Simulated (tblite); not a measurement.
# Geometry relaxation, with input and output: C3F4 (charge +1)

C3F4, charge +1, multiplicity 2, computed with GFN2-xTB geometry optimisation, gas phase (tblite 0.8.0).

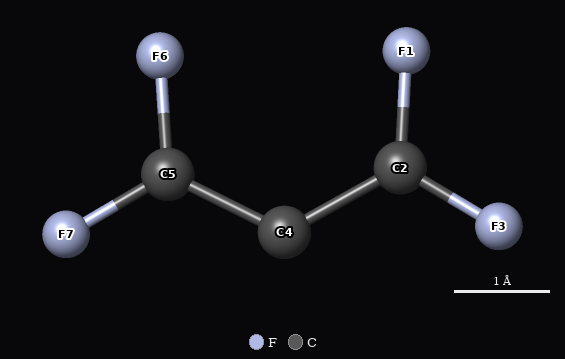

The input geometry (ball-and-stick view, seen at a tilt; atoms are numbered from 1 in the order of the input).

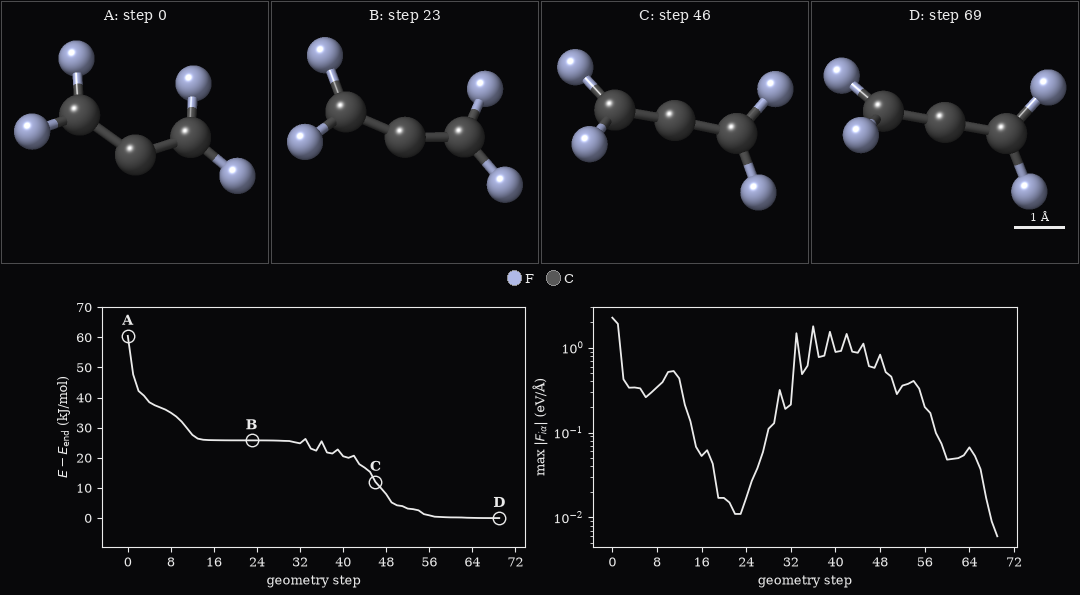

Frames of the relaxation (ball-and-stick view, seen at a tilt) above the curves, on which the letters mark them (steps are counted from 0).

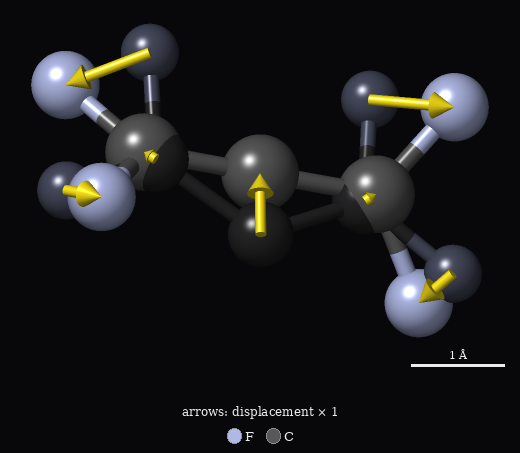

Start (faint) and end (solid) with the displacements as yellow arrows, at true length (ball-and-stick view, seen at a tilt). The two geometries are laid on each other by the best rigid fit. After 69 geometry steps the energy has fallen by 60.5 kJ/mol. The largest force component goes from 2.3 to 0.006 eV/Å. The largest moves after the best rigid fit, 0.98 Å, are those of F1 and F6. By element the largest moves are F 0.98 Å, C 0.74 Å. Among the contacts that change: C2–C4 1.398 → 1.342 Å, C2–F3 1.230 → 1.280 Å, C5–F7 1.243 → 1.280 Å, F1–C2 1.246 → 1.280 Å. Among the angles that change: C2–C4–C5 124.0° → 180.0°, F1–C2–F3 118.9° → 113.6°, F3–C2–C4 119.8° → 123.2°. (Atoms are counted from 1 in the order of the input.)

The input and output of the run follow.

### Input
```
{"job": {"kind": "relax", "xc": "GFN2-xTB", "basis": "xTB"}, "charge": 1, "multiplicity": 2}
F     -1.233200     1.419900    -0.755800
C     -1.269500     0.178300    -0.653400
F     -2.220500    -0.430200    -1.142100
C     -0.258800    -0.527600     0.006600
C      0.852200     0.074900     0.605600
F      1.025000     1.326100     0.556700
F      1.748200    -0.586200     1.157400
```

The first line tells a small driver script what to run in tblite; the rest is the geometry in Å.

Run as:
```bash
OMP_NUM_THREADS=1 python <driver script> task.json out
```

### Output
```
step      E/eV     max force
  0    -670.57364    3.531
  1    -670.70643    2.246
  2    -670.76330    0.537
  3    -670.77939    0.385
  4    -670.80205    0.453
  5    -670.81235    0.394
  6    -670.81987    0.286
  7    -670.82752    0.392
  8    -670.83821    0.440
  9    -670.85122    0.412
 10    -670.86873    0.518
 11    -670.89141    0.555
 12    -670.91454    0.439
 13    -670.92733    0.259
 14    -670.93113    0.175
 15    -670.93227    0.080
 16    -670.93262    0.058
 17    -670.93286    0.073
 18    -670.93307    0.058
 19    -670.93319    0.022
 20    -670.93323    0.019
 21    -670.93326    0.017
 22    -670.93329    0.013
 23    -670.93332    0.014
 24    -670.93335    0.021
 25    -670.93341    0.029
 26    -670.93352    0.041
 27    -670.93378    0.069
 28    -670.93426    0.134
 29    -670.93503    0.165
 30    -670.93552    0.391
 31    -670.93973    0.243
 32    -670.94349    0.264
 33    -670.92824    1.647
 34    -670.96161    0.560
 35    -670.96869    0.665
 36    -670.93636    1.944
 37    -670.97492    0.838
 38    -670.97861    0.879
 39    -670.96460    1.694
 40    -670.98799    0.977
 41    -670.99338    1.010
 42    -670.98605    1.619
 43    -671.01521    1.003
 44    -671.02719    0.982
 45    -671.04188    1.223
 46    -671.07632    0.725
 47    -671.09698    0.621
 48    -671.11846    0.962
 49    -671.14694    0.563
 50    -671.15679    0.504
 51    -671.15952    0.384
 52    -671.16816    0.421
 53    -671.17008    0.444
 54    -671.17403    0.482
 55    -671.18713    0.461
 56    -671.19128    0.281
 57    -671.19597    0.214
 58    -671.19687    0.122
 59    -671.19776    0.085
 60    -671.19836    0.063
 61    -671.19849    0.065
 62    -671.19875    0.062
 63    -671.19961    0.073
 64    -671.20000    0.083
 65    -671.20040    0.066
 66    -671.20059    0.037
 67    -671.20068    0.024
 68    -671.20072    0.011
 69    -671.20072    0.006
```

### Trajectory as extended XYZ (Å, eV, eV/Å), 30 of the 70 frames kept, from step=0 to step=69
```
7
Properties=species:S:1:pos:R:3:forces:R:3 step=0 energy=-670.57364
F    -1.2332    1.4199   -0.7558   -0.3320   1.7530  -0.3790
C    -1.2695    0.1783   -0.6534    2.2080  -2.2610   1.5740
F    -2.2205   -0.4302   -1.1421   -1.9670  -0.5350  -1.1160
C    -0.2588   -0.5276    0.0066    0.4330   2.1170   0.1300
C     0.8522    0.0749    0.6056   -1.7100  -1.5530  -1.0970
F     1.0250    1.3261    0.5567    0.3200   0.8820   0.1610
F     1.7482   -0.5862    1.1574    1.0490  -0.4040   0.7270
7
Properties=species:S:1:pos:R:3:forces:R:3 step=2 energy=-670.76330
F    -1.2407    1.4381   -0.7623   -0.2980  -0.4250  -0.1360
C    -1.2550    0.1482   -0.6405   -0.2410   0.0690  -0.1070
F    -2.2448   -0.4323   -1.1566   -0.2770   0.1460  -0.1930
C    -0.2504   -0.4971    0.0105   -0.0160   0.4030   0.0000
C     0.8439    0.0538    0.5965    0.3630   0.1030   0.0120
F     1.0305    1.3332    0.5608    0.1760  -0.2310   0.1810
F     1.7600   -0.5886    1.1667    0.2930  -0.0650   0.2430
7
Properties=species:S:1:pos:R:3:forces:R:3 step=5 energy=-670.81235
F    -1.2775    1.4174   -0.7821   -0.2340   0.2550  -0.1590
C    -1.2793    0.1387   -0.6500    0.1250  -0.0540   0.0560
F    -2.2761   -0.4210   -1.1773   -0.0310  -0.1660   0.0180
C    -0.2464   -0.4583    0.0131    0.0290  -0.0620  -0.0210
C     0.8780    0.0491    0.5990   -0.2120  -0.0450  -0.0240
F     1.0584    1.3231    0.5831    0.3320   0.1470   0.1540
F     1.7863   -0.5939    1.1890   -0.0100  -0.0750  -0.0240
7
Properties=species:S:1:pos:R:3:forces:R:3 step=7 energy=-670.82752
F    -1.3113    1.4199   -0.8020   -0.0960  -0.0680  -0.0440
C    -1.2864    0.1353   -0.6537   -0.1180   0.2010  -0.1190
F    -2.2888   -0.4268   -1.1833    0.2970  -0.1470   0.2090
C    -0.2445   -0.4445    0.0116    0.0410   0.0430  -0.0290
C     0.8858    0.0481    0.6022   -0.0320   0.1490   0.0810
F     1.0943    1.3239    0.6045    0.1500  -0.1110   0.0680
F     1.7943   -0.6007    1.1955   -0.2410  -0.0670  -0.1670
7
Properties=species:S:1:pos:R:3:forces:R:3 step=10 energy=-670.86873
F    -1.4143    1.4283   -0.8619    0.1170  -0.1980   0.0800
C    -1.3007    0.1554   -0.6691   -0.1130   0.1030  -0.0420
F    -2.2757   -0.4831   -1.1640    0.1900  -0.1500   0.1060
C    -0.2387   -0.3888   -0.0022    0.0070   0.5180   0.0110
C     0.8892    0.0681    0.6184    0.3130   0.1120  -0.0050
F     1.2124    1.3180    0.6702   -0.2910  -0.0940  -0.1070
F     1.7712   -0.6429    1.1836   -0.2230  -0.2900  -0.0430
7
Properties=species:S:1:pos:R:3:forces:R:3 step=12 energy=-670.91454
F    -1.5382    1.4296   -0.9339    0.0210  -0.0810   0.0000
C    -1.3238    0.1870   -0.6892    0.0970  -0.1530   0.1400
F    -2.2384   -0.5751   -1.1270    0.0600   0.0440  -0.0090
C    -0.2264   -0.2658   -0.0173   -0.0160   0.4350   0.0560
C     0.9125    0.1005    0.6342    0.2300  -0.1390  -0.1420
F     1.3406    1.3074    0.7457   -0.2480   0.0020  -0.0600
F     1.7170   -0.7284    1.1622   -0.1440  -0.1080   0.0160
7
Properties=species:S:1:pos:R:3:forces:R:3 step=14 energy=-670.93113
F    -1.6011    1.4227   -0.9708   -0.0670  -0.0440  -0.0490
C    -1.3345    0.1981   -0.6947    0.1360  -0.0230   0.1080
F    -2.2132   -0.6194   -1.1068    0.0200   0.0650  -0.0120
C    -0.2175   -0.1785   -0.0202   -0.0460   0.0560   0.0160
C     0.9356    0.1106    0.6343   -0.0210  -0.0510  -0.0970
F     1.3936    1.2999    0.7817   -0.0210  -0.0280   0.0200
F     1.6806   -0.7781    1.1514   -0.0010   0.0240   0.0150
7
Properties=species:S:1:pos:R:3:forces:R:3 step=17 energy=-670.93286
F    -1.6336    1.4166   -0.9905    0.0020  -0.0350  -0.0050
C    -1.3360    0.2034   -0.6942   -0.0470   0.0400  -0.0350
F    -2.2038   -0.6312   -1.1005    0.0600   0.0240   0.0330
C    -0.2151   -0.1461   -0.0194   -0.0340  -0.0300  -0.0080
C     0.9438    0.1125    0.6313    0.0390   0.0190   0.0580
F     1.4184    1.2933    0.7996   -0.0110  -0.0620  -0.0070
F     1.6697   -0.7933    1.1487   -0.0090   0.0430  -0.0360
7
Properties=species:S:1:pos:R:3:forces:R:3 step=19 energy=-670.93319
F    -1.6384    1.4161   -0.9941    0.0070   0.0100  -0.0080
C    -1.3363    0.2062   -0.6946   -0.0070  -0.0010  -0.0050
F    -2.1999   -0.6330   -1.0981    0.0050  -0.0080   0.0050
C    -0.2158   -0.1440   -0.0191   -0.0070   0.0120   0.0060
C     0.9436    0.1132    0.6324   -0.0070  -0.0120   0.0170
F     1.4219    1.2908    0.8019   -0.0060   0.0040  -0.0040
F     1.6684   -0.7942    1.1466    0.0140  -0.0040  -0.0110
7
Properties=species:S:1:pos:R:3:forces:R:3 step=21 energy=-670.93326
F    -1.6436    1.4159   -0.9980    0.0060   0.0010  -0.0090
C    -1.3372    0.2081   -0.6953    0.0090  -0.0050   0.0080
F    -2.1968   -0.6366   -1.0958   -0.0100  -0.0030  -0.0050
C    -0.2159   -0.1379   -0.0188   -0.0050   0.0140   0.0090
C     0.9441    0.1136    0.6337   -0.0110  -0.0050   0.0000
F     1.4262    1.2895    0.8047   -0.0040   0.0010   0.0030
F     1.6666   -0.7974    1.1445    0.0150  -0.0040  -0.0060
7
Properties=species:S:1:pos:R:3:forces:R:3 step=24 energy=-670.93335
F    -1.6453    1.4154   -1.0024    0.0060  -0.0020  -0.0120
C    -1.3379    0.2089   -0.6953   -0.0040   0.0010   0.0040
F    -2.1959   -0.6382   -1.0949   -0.0040   0.0030   0.0020
C    -0.2173   -0.1331   -0.0164   -0.0050  -0.0170   0.0110
C     0.9437    0.1129    0.6355    0.0120   0.0120  -0.0080
F     1.4273    1.2882    0.8068   -0.0010   0.0080   0.0150
F     1.6687   -0.7990    1.1416   -0.0050  -0.0040  -0.0110
7
Properties=species:S:1:pos:R:3:forces:R:3 step=26 energy=-670.93352
F    -1.6381    1.4152   -1.0069    0.0140  -0.0030  -0.0130
C    -1.3381    0.2082   -0.6936   -0.0270   0.0010  -0.0100
F    -2.1990   -0.6351   -1.0960    0.0110   0.0070   0.0230
C    -0.2215   -0.1363   -0.0096    0.0010  -0.0350   0.0060
C     0.9420    0.1113    0.6372    0.0380   0.0130  -0.0100
F     1.4212    1.2887    0.8077   -0.0060   0.0200   0.0270
F     1.6768   -0.7969    1.1361   -0.0320  -0.0030  -0.0220
7
Properties=species:S:1:pos:R:3:forces:R:3 step=29 energy=-670.93503
F    -1.5909    1.4118   -1.0517    0.0900  -0.0870   0.0070
C    -1.3405    0.2076   -0.6807   -0.0660  -0.0090  -0.0690
F    -2.2124   -0.6219   -1.0916    0.0100   0.0380   0.1290
C    -0.2514   -0.1517    0.0415    0.0580   0.0020  -0.0870
C     0.9345    0.1061    0.6453    0.0690  -0.0050  -0.0050
F     1.3829    1.2949    0.8278   -0.0310  -0.0080   0.1020
F     1.7213   -0.7915    1.0843   -0.1290   0.0680  -0.0770
7
Properties=species:S:1:pos:R:3:forces:R:3 step=31 energy=-670.93973
F    -1.5694    1.4038   -1.0915    0.1040  -0.0600  -0.0010
C    -1.3420    0.2123   -0.6728    0.0050  -0.1160  -0.0640
F    -2.2112   -0.6247   -1.0731   -0.1020   0.0410   0.1410
C    -0.2661   -0.1458    0.0704    0.0880   0.1240  -0.1900
C     0.9363    0.1093    0.6436   -0.1650   0.0880   0.0110
F     1.3686    1.2996    0.8585   -0.0070  -0.0960   0.1230
F     1.7272   -0.7993    1.0397    0.0770   0.0180  -0.0210
7
Properties=species:S:1:pos:R:3:forces:R:3 step=33 energy=-670.92824
F    -1.5818    1.3573   -1.3048    0.1920  -1.0980   0.5320
C    -1.3705    0.2346   -0.6715    0.4840   0.3400  -0.2020
F    -2.1897   -0.6977   -0.9517   -0.3100   0.3480   0.1160
C    -0.2981    0.0156    0.1394    0.0660   0.3860  -0.5710
C     0.9470    0.1503    0.6565    0.3400  -0.5400   0.3740
F     1.4192    1.2853    1.0569   -0.0960  -0.9180  -0.0020
F     1.7174   -0.8901    0.8501   -0.6760   1.4810  -0.2480
7
Properties=species:S:1:pos:R:3:forces:R:3 step=36 energy=-670.93636
F    -1.6596    1.3350   -1.3507    0.1440  -1.2140   0.4920
C    -1.3782    0.2411   -0.6958    0.6530   0.4580  -0.0790
F    -2.1617   -0.7466   -0.8834   -0.2620   0.4980   0.0510
C    -0.2657    0.1285    0.0849   -0.0850   0.2890  -0.4950
C     0.9585    0.1785    0.6522    0.5160  -0.8160   0.5360
F     1.4951    1.2517    1.1332   -0.2840  -1.0050  -0.1720
F     1.6550   -0.9331    0.8345   -0.6820   1.7900  -0.3330
7
Properties=species:S:1:pos:R:3:forces:R:3 step=38 energy=-670.97861
F    -1.6110    1.3619   -1.2406   -0.0080  -0.3960  -0.0330
C    -1.3630    0.2248   -0.6891    0.5820   0.3410   0.1300
F    -2.1866   -0.6939   -0.9552   -0.5790  -0.0850  -0.0250
C    -0.2630    0.0134    0.0721   -0.0750   0.1400  -0.3080
C     0.9462    0.1524    0.6473    0.3020  -0.6310   0.2880
F     1.4358    1.2719    1.0224    0.0320  -0.1760   0.1920
F     1.6850   -0.8754    0.9179   -0.2540   0.8060  -0.2430
7
Properties=species:S:1:pos:R:3:forces:R:3 step=40 energy=-670.98799
F    -1.6341    1.3496   -1.2769   -0.0140  -0.4470  -0.0150
C    -1.3652    0.2332   -0.6953    0.6470   0.3440   0.1580
F    -2.1720   -0.7116   -0.9219   -0.6260  -0.0660  -0.0480
C    -0.2595    0.0597    0.0676   -0.0920   0.1390  -0.3500
C     0.9496    0.1577    0.6470    0.3390  -0.6560   0.3490
F     1.4531    1.2582    1.0587    0.0390  -0.2060   0.1810
F     1.6714   -0.8916    0.8956   -0.2930   0.8910  -0.2750
7
Properties=species:S:1:pos:R:3:forces:R:3 step=43 energy=-671.01521
F    -1.6823    1.3205   -1.3442   -0.0310  -0.5090  -0.0020
C    -1.3639    0.2484   -0.7117    0.6670   0.3260   0.2050
F    -2.1425   -0.7410   -0.8455   -0.6580  -0.0090  -0.0950
C    -0.2448    0.1514    0.0431   -0.0560   0.1000  -0.3700
C     0.9548    0.1653    0.6449    0.3270  -0.6200   0.4170
F     1.4793    1.2263    1.1275    0.0600  -0.1870   0.1650
F     1.6427   -0.9157    0.8607   -0.3090   0.8990  -0.3210
7
Properties=species:S:1:pos:R:3:forces:R:3 step=45 energy=-671.04188
F    -1.7835    1.2297   -1.5118    0.1440  -1.1170   0.4780
C    -1.3489    0.2764   -0.7561    0.3290   0.0690   0.2990
F    -2.0826   -0.7873   -0.6286    0.0600   1.0050  -0.3240
C    -0.1911    0.3607   -0.0459   -0.0320  -0.2240  -0.3450
C     0.9604    0.1842    0.6382    0.1790  -0.1740   0.5960
F     1.5101    1.1463    1.3023   -0.2240  -0.6060  -0.3120
F     1.5790   -0.9546    0.7767   -0.4550   1.0470  -0.3920
7
Properties=species:S:1:pos:R:3:forces:R:3 step=48 energy=-671.11846
F    -1.7781    1.1253   -1.6212    0.1660  -0.8290   0.4590
C    -1.3153    0.2698   -0.7769   -0.1410   0.1780   0.1990
F    -2.0976   -0.7205   -0.4603    0.1990   0.7210  -0.4800
C    -0.1325    0.3972   -0.1400   -0.0010  -0.3070  -0.0410
C     0.9490    0.1906    0.6401    0.0150   0.2020   0.3560
F     1.4212    1.1086    1.4076   -0.0800  -0.2510  -0.2550
F     1.5967   -0.9159    0.7258   -0.1570   0.2870  -0.2370
7
Properties=species:S:1:pos:R:3:forces:R:3 step=50 energy=-671.15679
F    -1.7320    1.1286   -1.5978   -0.0710  -0.1630  -0.1130
C    -1.3173    0.2612   -0.7628    0.2180   0.2560   0.1720
F    -2.1270   -0.6896   -0.4991   -0.4560  -0.1490  -0.1560
C    -0.1424    0.3303   -0.1187   -0.0480  -0.0370  -0.1570
C     0.9449    0.1894    0.6449    0.2880  -0.2480   0.2870
F     1.3887    1.1335    1.3802    0.1530   0.0450   0.1010
F     1.6285   -0.8982    0.7283   -0.0830   0.2960  -0.1340
7
Properties=species:S:1:pos:R:3:forces:R:3 step=52 energy=-671.16816
F    -1.7243    1.0754   -1.6542    0.0580  -0.0940   0.0010
C    -1.3116    0.2624   -0.7629    0.1490   0.2160   0.0520
F    -2.1495   -0.6489   -0.4450   -0.3580  -0.2020  -0.0910
C    -0.1228    0.3240   -0.1426   -0.1110   0.0220  -0.0780
C     0.9456    0.1932    0.6537    0.1860  -0.2220   0.0980
F     1.3492    1.1277    1.4249    0.1510  -0.0240   0.0300
F     1.6567   -0.8787    0.7010   -0.0760   0.3040  -0.0110
7
Properties=species:S:1:pos:R:3:forces:R:3 step=55 energy=-671.18713
F    -1.6615    1.0931   -1.6419    0.0500   0.1310  -0.0110
C    -1.3390    0.2593   -0.7354    0.3110  -0.3300   0.0820
F    -2.2298   -0.6392   -0.5257   -0.1260   0.0310   0.0360
C    -0.1591    0.2289   -0.0849   -0.0980   0.1080  -0.0230
C     0.9592    0.1841    0.6618   -0.1260  -0.1690  -0.0760
F     1.3483    1.1727    1.3733    0.0950  -0.0100   0.0380
F     1.7252   -0.8437    0.7276   -0.1060   0.2380  -0.0450
7
Properties=species:S:1:pos:R:3:forces:R:3 step=57 energy=-671.19597
F    -1.6111    1.0982   -1.6383    0.0150  -0.1540   0.1480
C    -1.3375    0.2307   -0.7330   -0.0610  -0.0060  -0.1700
F    -2.2750   -0.6215   -0.5314    0.0760   0.1350  -0.0360
C    -0.1664    0.1932   -0.0790   -0.0060  -0.0110   0.1020
C     0.9537    0.1827    0.6619    0.0580  -0.0580   0.0060
F     1.3261    1.1883    1.3629    0.0230  -0.0350  -0.0070
F     1.7535   -0.8163    0.7317   -0.1040   0.1290  -0.0440
7
Properties=species:S:1:pos:R:3:forces:R:3 step=59 energy=-671.19776
F    -1.6019    1.1010   -1.6307    0.0170  -0.0670   0.0390
C    -1.3372    0.2244   -0.7349    0.0390   0.0350  -0.0410
F    -2.2829   -0.6155   -0.5415   -0.0100   0.0120  -0.0120
C    -0.1717    0.1805   -0.0690   -0.0470  -0.0020   0.0320
C     0.9546    0.1810    0.6609    0.0260   0.0590   0.0560
F     1.3237    1.1942    1.3562    0.0040  -0.0740  -0.0370
F     1.7588   -0.8105    0.7341   -0.0280   0.0360  -0.0370
7
Properties=species:S:1:pos:R:3:forces:R:3 step=62 energy=-671.19875
F    -1.5837    1.0996   -1.6314    0.0260  -0.0500   0.0250
C    -1.3376    0.2193   -0.7342    0.0250   0.0160   0.0200
F    -2.2951   -0.6088   -0.5508   -0.0190  -0.0060  -0.0210
C    -0.1830    0.1649   -0.0502   -0.0130   0.0320  -0.0140
C     0.9548    0.1824    0.6622   -0.0180  -0.0070   0.0120
F     1.3190    1.1995    1.3517    0.0290  -0.0280  -0.0020
F     1.7689   -0.8018    0.7277   -0.0300   0.0430  -0.0210
7
Properties=species:S:1:pos:R:3:forces:R:3 step=64 energy=-671.20000
F    -1.5805    1.0839   -1.6450   -0.0040  -0.0280   0.0210
C    -1.3398    0.2183   -0.7324    0.0520   0.0240  -0.0050
F    -2.2926   -0.6135   -0.5466   -0.0430  -0.0180  -0.0150
C    -0.1914    0.1840   -0.0379    0.0120   0.0330  -0.0120
C     0.9538    0.1926    0.6621   -0.0190  -0.0670   0.0450
F     1.3359    1.1917    1.3643    0.0180   0.0400  -0.0030
F     1.7580   -0.8019    0.7104   -0.0150   0.0160  -0.0320
7
Properties=species:S:1:pos:R:3:forces:R:3 step=67 energy=-671.20068
F    -1.5888    1.0724   -1.6533   -0.0120   0.0160  -0.0140
C    -1.3391    0.2204   -0.7324    0.0110  -0.0160   0.0070
F    -2.2837   -0.6218   -0.5423   -0.0050   0.0010  -0.0010
C    -0.1936    0.2091   -0.0332    0.0050  -0.0080   0.0050
C     0.9508    0.1958    0.6676    0.0050   0.0020   0.0080
F     1.3531    1.1866    1.3705    0.0010   0.0170   0.0040
F     1.7447   -0.8073    0.6980   -0.0050  -0.0120  -0.0080
7
Properties=species:S:1:pos:R:3:forces:R:3 step=69 energy=-671.20072
F    -1.5888    1.0742   -1.6515   -0.0010   0.0020  -0.0010
C    -1.3388    0.2197   -0.7322    0.0010  -0.0020  -0.0010
F    -2.2841   -0.6223   -0.5447   -0.0010   0.0000   0.0010
C    -0.1939    0.2075   -0.0321   -0.0010  -0.0010   0.0010
C     0.9510    0.1958    0.6682    0.0010   0.0060  -0.0010
F     1.3538    1.1883    1.3687    0.0000  -0.0010   0.0010
F     1.7441   -0.8080    0.6984    0.0010  -0.0030   0.0010
```

### Summary

| quantity | value |
| --- | --- |
| outcome | converged |
| total energy | −671.2007 eV |
| hardware | 1 CPU thread, shared host |
| peak memory | 0.43 GiB |

Cost: the GFN2-xTB geometry optimisation behind this (7 atoms in its input) needed 0.25 s (wall time) on one thread of Arm Neoverse V1. The machine was shared, so the time is rough.
